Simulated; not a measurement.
# Zr5TiC6: properties of a relaxed candidate

The task, for Zr5TiC6: see whether it has a gap, which orbitals make up the states near it and how charge is shared, tighten the relaxation and compute its phonons.

Computed with an electronic-structure code (DFT PBE, scalar-relativistic, plane waves, PAW, unless a step's input says otherwise).

**1. The starting structure**

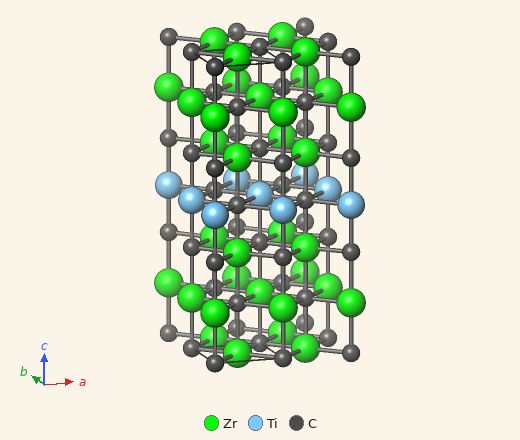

Start, viewed slightly off an axis; zirconium green, titanium blue, carbon dark grey. 2×2×1 cells are drawn. Atoms on the faces are drawn again on the opposite ones.

Coordinates:

```cif
data_structure
_symmetry_space_group_name_H-M 'P 1'
_symmetry_Int_Tables_number 1
_cell_length_a 3.2978
_cell_length_b 3.2978
_cell_length_c 13.9364
_cell_angle_alpha 90.000
_cell_angle_beta 90.000
_cell_angle_gamma 90.000
_cell_volume 151.57
loop_
_atom_site_label
_atom_site_type_symbol
_atom_site_fract_x
_atom_site_fract_y
_atom_site_fract_z
_atom_site_occupancy
Zr1 Zr 0.00000 0.00000 0.16970 1
Zr2 Zr 0.50000 0.50000 0.33940 1
Zr3 Zr 0.50000 0.50000 0.66060 1
Zr4 Zr 0.00000 0.00000 0.83030 1
Zr5 Zr 0.50000 0.50000 0.00000 1
Ti1 Ti 0.00000 0.00000 0.50000 1
C1 C 0.00000 0.00000 0.00000 1
C2 C 0.50000 0.50000 0.16918 1
C3 C 0.00000 0.00000 0.34130 1
C4 C 0.50000 0.50000 0.50000 1
C5 C 0.00000 0.00000 0.65870 1
C6 C 0.50000 0.50000 0.83082 1
```

The cell was relaxed beforehand at this level, from a generated guess; it is a trial structure. At a tolerance of 0.05 Å it has space group P4/mmm (No. 123); it has 12.63 Å³/atom, an uncorrected energy of -0.81 eV/atom over the elements.

**2. Electronic structure at the relaxed geometry**

input.yaml reads:

```yaml
crystal:
  lattice:
    - [3.2978457335, 0.0, 0.0]
    - [0.0, 3.2978457335, 0.0]
    - [0.0, 0.0, 13.9363729338]
  atoms:
    - { symbol: Zr, position: [0.0, 0.0, 0.1696952023] }
    - { symbol: Zr, position: [0.5, 0.5, 0.339397784] }
    - { symbol: Zr, position: [0.5, 0.5, 0.660602216] }
    - { symbol: Zr, position: [0.0, 0.0, 0.8303047977] }
    - { symbol: Zr, position: [0.5, 0.5, 0.0] }
    - { symbol: Ti, position: [0.0, 0.0, 0.5] }
    - { symbol: C, position: [0.0, 0.0, 0.0] }
    - { symbol: C, position: [0.5, 0.5, 0.1691824724] }
    - { symbol: C, position: [0.0, 0.0, 0.3412968329] }
    - { symbol: C, position: [0.5, 0.5, 0.5] }
    - { symbol: C, position: [0.0, 0.0, 0.6587031671] }
    - { symbol: C, position: [0.5, 0.5, 0.8308175276] }
basis:
  ecutwfc: 420
kpoints:
  mp_grid: { grid: [12, 12, 4] }
  band_path:
    path:
      - [[0.0, 0.0, 0.0], [0.0, 0.5, 0.0], [0.5, 0.5, 0.0], [0.0, 0.0, 0.0], [0.0, 0.0, 0.5], [0.0, 0.5, 0.5], [0.5, 0.5, 0.5], [0.0, 0.0, 0.5]]
      - [[0.0, 0.5, 0.0], [0.0, 0.5, 0.5]]
      - [[0.5, 0.5, 0.0], [0.5, 0.5, 0.5]]
    npoints: 10
hamiltonian:
  xc: pbe
scf:
  occupations: { method: gaussian, width: 0.1 }
  n_extra_bands: 30
output:
  forces: true
  stress: true
  eigenvalues: true
  populations: true
  dos: { projected: true, de: 0.02, nscf_kmesh: { grid: [15, 15, 5] } }
  bader: false
  write_density: true
  write_potential: true
  elf: true
  volumetric_format: npy
```

Command:

```sh
$ dft run input.yaml --threads 1 --pin off --max-ram 2560MiB --backend cpu --events-out ev --progress --plain --runs-dir out
```

Output:

```text
Warning: RAYON_NUM_THREADS=1 ignored (pool sized by the plan → 1); use --threads N
scf.n_extra_bands = 30 over 48 filled bands (N_el = 96.0): the run solves 78 bands
Engine: dft, x86_64-unknown-linux-gnu
Pseudopotentials: kind: paw
Pseudopotential: Zr, paw, valence charge 12, recommended cutoff 420 eV (normal), Zr.paw
Pseudopotential: Ti, paw, valence charge 12, recommended cutoff 420 eV (normal), Ti.paw
Pseudopotential: C, paw, valence charge 4, recommended cutoff 420 eV (normal), C.paw
Functional definition: PBE
  parameter kappa = 0.804
  parameter beta = 0.06672455060314922
  exchange = pbe_x(kappa = kappa, mu = beta*pi^2/3)
  correlation = pbe_c(beta = beta)
Crystal: 12 atoms, lattice volume = 151.569 Å³
Basis set: ecut = 420 eV, 2975 PW (Γ), exchange–correlation on 48×48×192 points (8 copies of the dense FFT grid, shifted against one another)
Bands: 78, of which v1, the nominal top of the filled ones, is band 48 counted from 1 (47 counted from 0)
Symmetry: 16 space group operations
Space group: P4/mmm (ITA 123), of the structure as read, at distance tolerance 5.3e-5 Å
k-points: 84 of 576
Non-local potential: Zr, projectors of the file, l = 0: 3, l = 1: 2, l = 2: 2, l = 3: 2
Non-local potential: Ti, projectors of the file, l = 0: 3, l = 1: 2, l = 2: 3, l = 3: 1
Non-local potential: C, projectors of the file, l = 0: 2, l = 1: 2, l = 2: 1
PAW form: soft (Blöchl's): semilocal exchange-correlation on the pseudo side does not see the compensation charge
PAW one-centre angular grid: Zr, 590 points (default); XC on 64 Gauss nodes
PAW one-centre angular grid: Ti, 590 points (default); XC on 64 Gauss nodes
PAW one-centre angular grid: C, 110 points (default); XC on 64 Gauss nodes
Initial density: superposition of atomic densities (neutral atoms: chi_scale 0, normalization atom), corrected by the library's trained network
Initial wavefunctions: pseudopotential atomic-orbital guess
Functional: x = pbe(κ = 0.804, μ = 0.2195149727645171), c = pbe(β = 0.06672455060314922)
SCF iter   1: F=—  HF=-24934.284113 eV  |F-HF|=—  |Δ(HF+E_count)|=         —  Δρ=3.59e-3  dr2=8.34e-2  ethr=1.77e-3  ⟨swp⟩=5.0  Hψ=23217  notcnv=0  defer=408
preconditioner: auto → Kerker (q_TF=auto, 2.528 Å⁻¹)  [metal: Δε(μ)=0.006 eV  Ē_g=17.527 eV  σ=0.100 eV  W_gap=0.04  n_scr=38 (ndim 8)  ℏωp=26.6 eV  f_vac=0.000  D(μ)=1.96/eV (n_scr^D=6)]
SCF iter   2: F=—  HF=-24934.278879 eV  |F-HF|=—  |Δ(HF+E_count)|=   5.23e-3  Δρ=2.09e-3  dr2=3.71e-2  ethr=8.69e-5  ⟨swp⟩=1.0  Hψ=7561  notcnv=0  defer=651
SCF iter   3: F=—  HF=-24934.275889 eV  |F-HF|=—  |Δ(HF+E_count)|=   2.99e-3  Δρ=3.25e-4  dr2=1.82e-3  ethr=3.87e-5  ⟨swp⟩=1.9  Hψ=5041  notcnv=0  defer=651
SCF iter   4: F=—  HF=-24934.275758 eV  |F-HF|=—  |Δ(HF+E_count)|=   1.31e-4  Δρ=1.18e-4  dr2=1.99e-4  ethr=1.89e-6  ⟨swp⟩=1.3  Hψ=4730  notcnv=0  defer=651
SCF iter   5: F=—  HF=-24934.275744 eV  |F-HF|=—  |Δ(HF+E_count)|=   1.45e-5  Δρ=3.55e-5  dr2=3.10e-5  ethr=2.07e-7  ⟨swp⟩=1.1  Hψ=4624  notcnv=0  defer=651
SCF iter   6: F=—  HF=-24934.275702 eV  |F-HF|=—  |Δ(HF+E_count)|=   4.16e-5  Δρ=1.27e-5  dr2=2.14e-6  ethr=3.23e-8  ⟨swp⟩=1.3  Hψ=5104  notcnv=0  defer=654
SCF iter   7: F=-24934.275702 eV  HF=-24934.275702 eV  |F-HF|=8.67e-8  |Δ(HF+E_count)|=   1.56e-7  Δρ=3.71e-6  dr2=1.00e-7  ethr=1.04e-10  ⟨swp⟩=12.2  Hψ=43304  notcnv=0
SCF 1 converged in 7 iterations: F = -24934.275702 eV  dr2 = 1.00e-7
NSCF: frozen V_eff on 93 k-points
NSCF: frozen V_eff on 108 k-points
SCF converged after 7 iterations
Free energy (F): -24934.275702 eV
Harris-Foulkes:  -24934.275702 eV  (|F-HF|=8.67e-8)
Internal energy: -24934.265139 eV  (E = F + TS)
E sigma→0 (E₀):  -24934.270420 eV
Entropy (-TS):   -0.010563 eV (-0.880 meV/atom)
Fermi energy:    14.699555 eV
--- Per-component energies (eV) ---
  E_band       = -370.266377
  E_kinetic    = 2472.565053
  E_local      = -3845.565953  (includes V_loc(G=0)·N_el)
  E_nonlocal   = 554.246696
  E_hartree    = 1248.518744
  E_xc         = -1203.791915
  E_vxc        = -1446.896128  (∫ρ·V_xc dr)
  E_paw        = -16404.857372  (= ΣΔE_a)
  E_vpaw       = -601.653656  (= ΣTr[D̂ρ^β])
  E_aug_tail   = 0.000299  (compensation charges beyond the density's cutoff)
  E_ewald      = -7755.380690
  E_smearing   = -0.010563  (= −TS)
  E_closure    = 0.000000  (closes the sum)
  Σ components = -24934.275702   (vs F -24934.275702, Δ=0.00e0)
--- Forces (eV/Å), atoms counted from 1 ---
  atom   1  Zr     0.00000000     0.00000000     0.00182213
  atom   2  Zr     0.00000000     0.00000000    -0.00160730
  atom   3  Zr     0.00000000     0.00000000     0.00160730
  atom   4  Zr     0.00000000     0.00000000    -0.00182213
  atom   5  Zr     0.00000000     0.00000000     0.00000000
  atom   6  Ti     0.00000000     0.00000000     0.00000000
  atom   7  C      0.00000000     0.00000000     0.00000000
  atom   8  C      0.00000000     0.00000000     0.00176284
  atom   9  C      0.00000000     0.00000000    -0.00328122
  atom  10  C      0.00000000    -0.00000000     0.00000000
  atom  11  C      0.00000000     0.00000000     0.00328122
  atom  12  C      0.00000000     0.00000000    -0.00176284
  max |Σ_I F_I| component: 2.17e-19 eV/Å
--- Stress (GPa, compression-positive) ---
        0.010081       0.000000       0.000000
        0.000000       0.010081       0.000000
        0.000000       0.000000       0.019193
  P = ⅓ Tr σ = 0.0131 GPa (0.131 kbar)
--- Band table (eV; the first three rows and the last of 84) ---
  k-point 0: bands = ["-42.2679", "-33.3855", "-33.3549", "-33.2881", "-33.2395", "-33.2356", "-18.4784", "-18.4784", "-18.4512", "-11.8116", "-11.6778", "-11.4623", "-11.3575", "-11.3575", "-11.3014", "-11.2963", "-11.2963", "-11.1969", "-11.1969", "-11.1564", "-11.1363", "-11.1363", "-11.1053", "-11.1053", "3.2486", "3.9690", "3.9825", "4.5208", "4.6210", "4.9005", "11.3540", "11.4079", "12.3766", "12.4239", "12.4736", "12.9468", "13.4389", "13.5358", "14.1570", "14.1570", "14.2999", "14.2999", "14.4851", "14.4851", "14.5315", "14.5315", "14.7478", "14.7478", "14.7821", "14.8068", "15.6823", "15.6859", "15.6859", "15.6877", "15.6877", "15.6927", "16.2422", "17.0426", "17.5858", "17.5858", "17.6991", "17.9446", "18.2399", "18.2399", "18.4213", "18.7257", "19.0657", "19.2392", "19.2392", "19.4558", "20.2896", "20.2896", "20.3361", "20.3361", "20.6171", "21.6706", "22.1817", "22.3562"]
  k-point 1: bands = ["-42.2679", "-33.3855", "-33.3549", "-33.2882", "-33.2394", "-33.2356", "-18.4784", "-18.4784", "-18.4512", "-11.8132", "-11.6727", "-11.4716", "-11.3575", "-11.3575", "-11.2963", "-11.2963", "-11.2923", "-11.1969", "-11.1969", "-11.1597", "-11.1363", "-11.1363", "-11.1053", "-11.1053", "3.2995", "3.6973", "4.2537", "4.5353", "4.5875", "4.8703", "11.2591", "11.6773", "11.7890", "12.3385", "12.9768", "13.2169", "13.2631", "13.7682", "14.1401", "14.1401", "14.2745", "14.2745", "14.4362", "14.5199", "14.5199", "14.6161", "14.6161", "14.7434", "14.7434", "15.1027", "15.1341", "15.2652", "15.2652", "15.6136", "16.1700", "16.1700", "16.2422", "17.2939", "17.2939", "17.5395", "17.6885", "17.9730", "18.3762", "18.3762", "18.3778", "18.7633", "19.0538", "19.2837", "19.3562", "19.3562", "20.0941", "20.0941", "20.4321", "20.4321", "20.6760", "21.6441", "22.2225", "22.3272"]
  k-point 2: bands = ["-42.2679", "-33.3855", "-33.3549", "-33.2882", "-33.2394", "-33.2357", "-18.4784", "-18.4784", "-18.4512", "-11.8147", "-11.6674", "-11.4806", "-11.3575", "-11.3575", "-11.2963", "-11.2963", "-11.2836", "-11.1970", "-11.1970", "-11.1632", "-11.1362", "-11.1362", "-11.1053", "-11.1053", "3.4099", "3.5063", "4.4386", "4.5037", "4.5537", "4.8327", "11.3448", "11.4420", "11.9939", "12.0875", "13.0330", "13.1446", "14.0702", "14.0941", "14.1034", "14.1257", "14.1257", "14.1975", "14.2559", "14.2559", "14.5649", "14.5649", "14.6527", "14.6527", "14.8638", "14.8638", "14.9781", "14.9781", "15.4095", "15.4305", "16.2423", "16.5624", "16.5624", "16.9133", "16.9133", "17.6793", "17.9893", "18.0035", "18.3357", "18.4577", "18.4577", "18.7980", "19.0397", "19.0415", "19.5404", "19.5404", "19.8984", "19.8984", "20.4658", "20.4658", "20.7361", "21.6035", "22.2117", "22.5024"]
  k-point 83: bands = ["-42.2501", "-33.2686", "-33.2685", "-33.2401", "-33.1754", "-33.1752", "-18.5766", "-18.5766", "-18.4276", "-11.8245", "-11.8245", "-11.7317", "-11.7317", "-11.5946", "-11.5946", "-11.4954", "-11.4954", "-11.4322", "-11.4322", "-11.4242", "-11.4134", "-11.4016", "-11.3554", "-11.3382", "4.6043", "4.6187", "4.6220", "4.8051", "5.0831", "5.5491", "11.5482", "11.5482", "12.0216", "12.0235", "12.4228", "12.4228", "12.4796", "12.4796", "12.6173", "12.6173", "12.7095", "12.7095", "12.8179", "12.8179", "13.7234", "13.7605", "13.8964", "14.0508", "15.3101", "15.3101", "15.3442", "15.3442", "17.3188", "17.5187", "17.5187", "17.9971", "18.0695", "18.1332", "18.1332", "19.2638", "19.2638", "19.8510", "20.0956", "20.1508", "20.1508", "20.4622", "20.4665", "20.4884", "20.5227", "20.5299", "20.8086", "21.1011", "22.0057", "22.0111", "22.3778", "22.5768", "22.7638", "22.7986"]
--- Löwdin populations: 12 sites ---
  site symbol       q [e]
     0     Zr     11.2381
     1     Zr     11.2625
     2     Zr     11.2625
     3     Zr     11.2381
     4     Zr     11.2334
     5     Ti     11.0599
     6      C      4.7247
     7      C      4.7251
     8      C      4.7436
     9      C      4.7759
    10      C      4.7436
    11      C      4.7251
  spilling = 0.002788 (of n_electrons = 96.000000)
```

Run time: 53 s. Hardware: 1 thread of AMD EPYC 9R45 (Zen 5), shared host; peak memory 1.1 GiB.

By site:

```csv
atom,Löwdin electrons
Zr1,11.24
Zr2,11.26
Zr3,11.26
Zr4,11.24
Zr5,11.23
Ti6,11.06
C7,4.72
C8,4.73
C9,4.74
C10,4.78
C11,4.74
C12,4.73
```

The Löwdin counts miss 0.27 of the 96 electrons, which the atomic orbitals do not span, so they are no charges.

bands.tsv at the labelled points (eV, zero at the Fermi level; the bands nearest the Fermi level):

```tsv
point	band 45	band 46	band 47	band 48	band 49	band 50	band 51	band 52
Γ	-0.17	-0.17	0.05	0.05	0.08	0.11	0.98	0.99
X	-2.50	-2.45	-2.35	-2.03	1.98	2.35	2.72	3.26
M	-1.71	-1.71	-0.15	0.06	0.06	0.17	1.73	1.73
Γ	-0.17	-0.17	0.05	0.05	0.08	0.11	0.98	0.99
Z	-0.14	-0.14	-0.05	-0.05	0.16	0.16	0.28	0.28
R	-2.51	-2.36	-2.31	-2.09	2.00	2.35	2.65	3.47
A	-0.98	-0.94	-0.80	-0.65	0.61	0.61	0.65	0.65
Z	-0.14	-0.14	-0.05	-0.05	0.16	0.16	0.28	0.28
X	-2.50	-2.45	-2.35	-2.03	1.98	2.35	2.72	3.26
R	-2.51	-2.36	-2.31	-2.09	2.00	2.35	2.65	3.47
M	-1.71	-1.71	-0.15	0.06	0.06	0.17	1.73	1.73
A	-0.98	-0.94	-0.80	-0.65	0.61	0.61	0.65	0.65
```

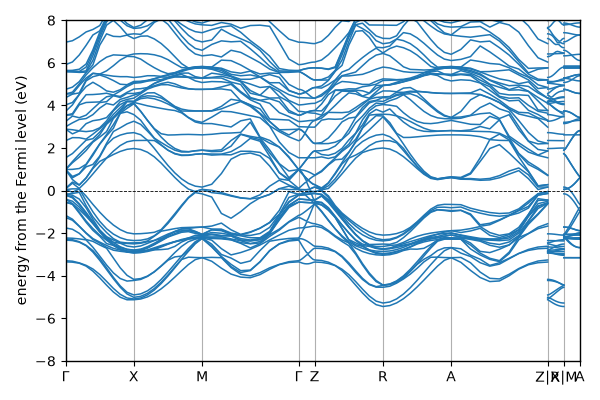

Bands along the path. Deeper bands lie below the window drawn.

Counts of states by energy window (eV from the Fermi level), total and by projection:

```
from  to  total  Zr 4d  Ti 3d  C 2p
  -8  -7   0.00   0.00   0.00  0.00
  -7  -6   0.00   0.00   0.00  0.00
  -6  -5   0.24   0.08   0.01  0.11
  -5  -4   3.28   1.05   0.13  1.58
  -4  -3   6.00   1.68   0.25  3.28
  -3  -2  16.09   5.60   1.02  8.69
  -2  -1   7.78   2.80   0.81  3.92
  -1   0   2.60   0.72   0.20  1.59
   0   1   2.38   0.88   0.37  1.04
   1   2   4.65   2.03   1.42  1.03
   2   3   6.98   2.91   2.57  1.19
   3   4   7.43   4.57   1.22  1.21
   4   5  10.49   7.35   0.89  1.70
   5   6  10.54   7.53   0.48  1.99
```

Below -8 eV lie 60 or so more states.

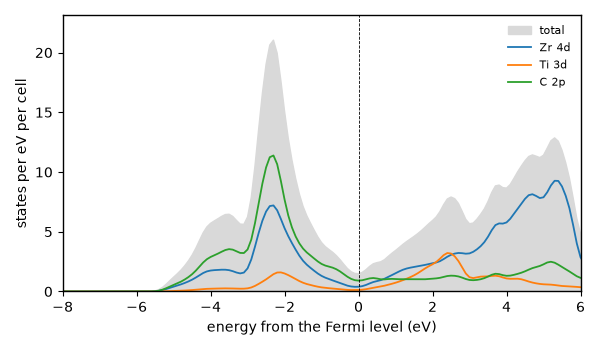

Total and projected density of states, smoothed over about 0.40 eV.

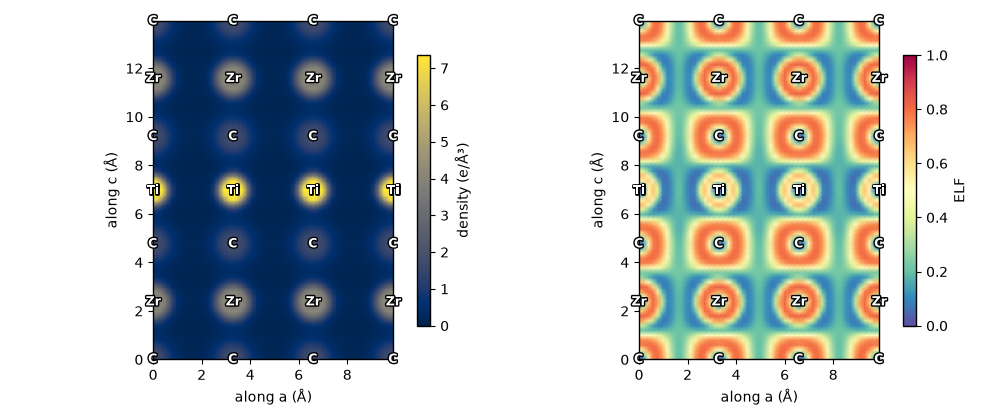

Density (left) and ELF (right) in a lattice plane of the grid's cell (edges 3.30 and 13.94 Å, at 0.000 of the third edge), which holds Zr and Ti and C. Only atoms in the plane are labelled; the density scale stops at 7.36 e/Å³. Both are smooth fields of the valence electrons: close to the nuclei they are not physical.

Outside the cores ELF peaks at 0.81 in the shell around C, 0.7 Å from C; 0.81 beside C, off the lines to its neighbours, 0.8 Å from C.

**3. Variant: pseudopotentials.kind nc, pseudopotentials.accuracy standard, ecutwfc left out**

input.yaml reads:

```yaml
crystal:
  lattice:
    - [3.2978457335, 0.0, 0.0]
    - [0.0, 3.2978457335, 0.0]
    - [0.0, 0.0, 13.9363729338]
  atoms:
    - { symbol: Zr, position: [0.0, 0.0, 0.1696952023] }
    - { symbol: Zr, position: [0.5, 0.5, 0.339397784] }
    - { symbol: Zr, position: [0.5, 0.5, 0.660602216] }
    - { symbol: Zr, position: [0.0, 0.0, 0.8303047977] }
    - { symbol: Zr, position: [0.5, 0.5, 0.0] }
    - { symbol: Ti, position: [0.0, 0.0, 0.5] }
    - { symbol: C, position: [0.0, 0.0, 0.0] }
    - { symbol: C, position: [0.5, 0.5, 0.1691824724] }
    - { symbol: C, position: [0.0, 0.0, 0.3412968329] }
    - { symbol: C, position: [0.5, 0.5, 0.5] }
    - { symbol: C, position: [0.0, 0.0, 0.6587031671] }
    - { symbol: C, position: [0.5, 0.5, 0.8308175276] }
kpoints:
  mp_grid: { grid: [12, 12, 4] }
hamiltonian:
  xc: pbe
  pseudopotentials: { kind: nc, accuracy: standard }
scf:
  occupations: { method: gaussian, width: 0.1 }
output:
  forces: true
  eigenvalues: true
  stress: true
```

Command:

```sh
$ dft run input.yaml --threads 1 --pin off --max-ram 2560MiB --backend cpu --events-out ev --progress --plain --runs-dir out
```

Output, shortened:

```text
Warning: RAYON_NUM_THREADS=1 ignored (pool sized by the plan → 1); use --threads N
[...]
Pseudopotentials: kind: nc
Pseudopotential: Zr, nc, valence charge 12, recommended cutoff 897.975746 eV (normal), Zr.nc.paw (PseudoDojo's, or run here from an input of PseudoDojo's; its table is named by hamiltonian.pseudopotentials.accuracy)
[...]
  atom   5  Zr     0.00000000     0.00000000     0.00000000
  atom   6  Ti    -0.00000000     0.00000000     0.00000000
  atom   7  C      0.00000000     0.00000000     0.00000000
  atom   8  C      0.00000000     0.00000000     0.00144277
[...]
--- Stress (GPa, compression-positive) ---
        0.163259       0.000000       0.000000
        0.000000       0.163259       0.000000
        0.000000       0.000000       0.184644
  P = ⅓ Tr σ = 0.1704 GPa (1.704 kbar)
--- Band table (eV; the first three rows and the last of 84) ---
[...]
```

Wall time 76 s (1 thread of AMD EPYC 9R45 (Zen 5), shared host); peak memory 1.9 GiB.

```csv
run,ending,energy change,pressure (GPa),gap (eV),force (eV/Å),cycles,time
step 2,converged,-,0.0,0.00,0.00,7,53 s
variant,converged,not comparable,0.2,0.00,0.00,11,76 s
```

A change of potentials puts the total energy on another scale; pressure, gap, moments and forces, where computed, barely move.

(Continued in part 2 of 3.)
